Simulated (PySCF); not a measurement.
Single-point calculation, with input and output: AlHO₂

- system: AlHO₂
- method: RHF-CCSD(T), frozen core/def2-TZVPP, density fitting (PySCF 2.14.0)

The geometry comes from this level: PBE0-D4/def2-TZVP.

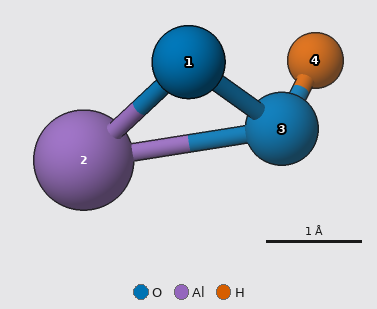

**Figure 1.** The structure as given in the input (ball-and-stick view, seen at an oblique angle; atoms are numbered from 1 in the order of the input). Sticks mark near contacts.

### Results in brief

| quantity | value |
| --- | --- |
| outcome | converged |
| total energy | −10688.5528 eV |
| mean-field energy | −10672.8885 eV |
| CCSD correlation | −15.0425 eV |
| (T) correction | −0.6218 eV |
| T1 diagnostic | 0.017 |
| hardware | 2 threads of AMD EPYC, 23 GiB of memory available, shared host |
| wall time | 18 s (CPU time 35 s) |
| peak memory | 0.5 GiB |

### The input
```python
import json, numpy as np
from pyscf import gto, scf, dft, mp, cc
EV, BOHR = 27.211386245988, 0.529177210903
mol = gto.M(atom="""
O 0.633594 0.175494 1.709511
Al -0.856553 -0.268719 0.818179
O 1.110904 0.329596 0.328892
H 1.270492 1.280740 0.276602
""", basis="def2-tzvpp", charge=0, spin=0, max_memory=4335, verbose=0)
def mean_field(mol, dm=None):
    mf = scf.RHF(mol).density_fit()
    mf.conv_tol = 1e-9
    mf.kernel(dm0=dm)
    if not mf.converged: mf = mf.newton().run(mf.mo_coeff, mf.mo_occ)
    assert mf.converged
    return mf
def d4(mol):
    return 0.0, np.zeros((4, 3))
def energy_and_gradient(mol, dm=None):
    mf = mean_field(mol, dm); e, g = d4(mol)
    return mf, (mf.e_tot + e) * EV, (mf.nuc_grad_method().kernel()[:4] + g) * EV / BOHR
out = {}
mf = mean_field(mol); frozen = 7
print(f"Hartree-Fock energy {mf.e_tot * EV:.6f} eV")
m2 = mp.MP2(mf, frozen=frozen or None).run()
out.update(reference=mf.e_tot * EV, same_spin=m2.e_corr_ss * EV, opposite_spin=m2.e_corr_os * EV, energy=m2.e_tot * EV, converged=True, frozen=frozen)
print(f"MP2 correlation {m2.e_corr * EV:.6f} eV")
c = cc.CCSD(mf, frozen=frozen or None); c.conv_tol = 1e-7; c.max_cycle = 80; eris = c.ao2mo(); c.kernel(eris=eris); t = c.ccsd_t(eris=eris)
t1 = c.t1 if isinstance(c.t1, tuple) else (c.t1, c.t1); t2 = c.t2 if isinstance(c.t2, tuple) else (c.t2,)
T1 = np.sqrt(sum((a**2).sum() for a in t1) / 2 / (mol.nelectron - 2 * frozen))
print(f"CCSD correlation {c.e_corr * EV:.6f} eV, (T) {t * EV:.6f} eV, T1 diagnostic {T1:.4f}")
out.update(ccsd=c.e_corr * EV, triples=t * EV, t1=T1, largest_double=max(abs(a).max() for a in t2 if a.size), energy=(c.e_tot + t) * EV, converged=bool(c.converged))
out['triplet_stable'] = bool(mf.stability(internal=False, external=True, return_status=True)[3])
out['s2'] = mf.spin_square()[0]; out['nelec'] = mol.nelec
print(f"Total energy {out['energy']:.6f} eV, <S^2> {out['s2']:.4f}")
json.dump(out, open("out.json", "w"), default=float)
```

Launched with:
```bash
OMP_NUM_THREADS=2 python run.py
```

### What the program printed
```
Hartree-Fock energy -10672.888510 eV
MP2 correlation -14.675941 eV
CCSD correlation -15.042530 eV, (T) -0.621792 eV, T1 diagnostic 0.0174
Total energy -10688.552832 eV, <S^2> 0.0000
```
